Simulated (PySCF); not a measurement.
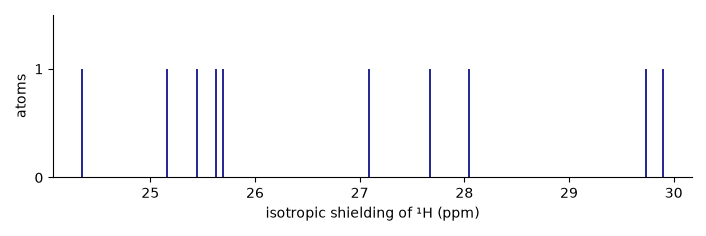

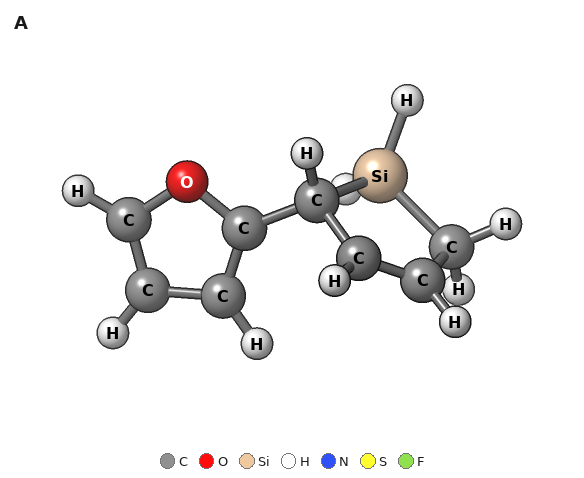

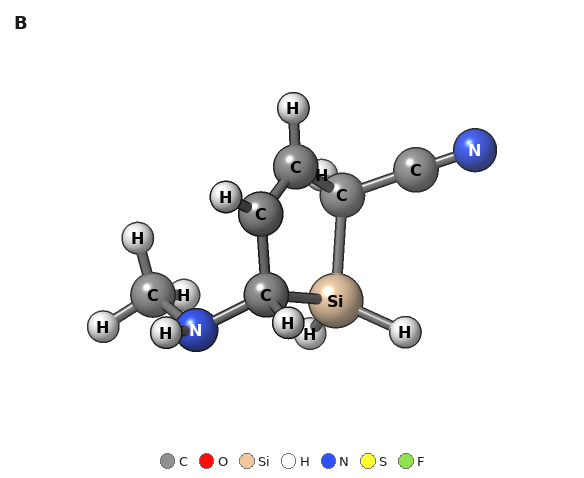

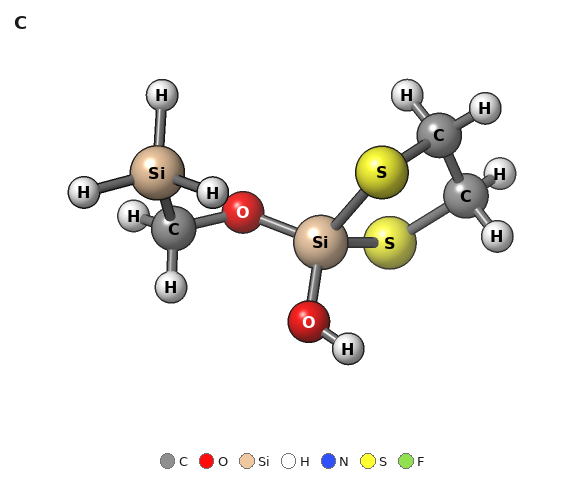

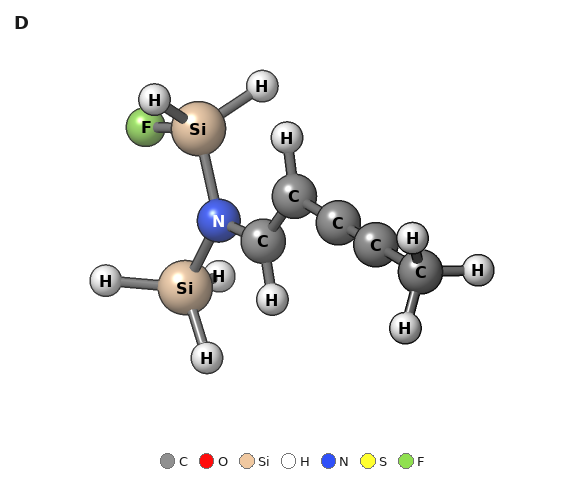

The sticks are computed shieldings of one of the molecules, for one fixed geometry (GFN2-xTB) with near-equal lines merged to their mean. Low shielding means a high chemical shift. Method: GIAO PBE0/pcSseg-1 NMR shielding, non-relativistic, gas phase (PySCF 2.14.0).

**Which molecule gives this pattern?**

A, `C1=C[C@H](c2ccco2)[SiH2]C1`. Its 10 H atoms give lines at 24.35, 25.16, 25.45, 25.63, 25.69, 27.09, 27.67, 28.04, 29.74, 29.90 ppm.

The geometry is semi-empirical. Around Si such bond lengths and angles can be off by a tenth of an ångström or more and by several degrees, and values that hang on the shape move with them.

Run times: 4 timed runs behind this (PBE0/pcSseg-1 NMR shielding; inputs of 19 to 20 atoms) took 54 to 64 s of wall time each, on one thread of Intel Xeon Platinum 8259CL or Intel Xeon Platinum 8375C. The hosts were shared with other jobs, which can slow a run.
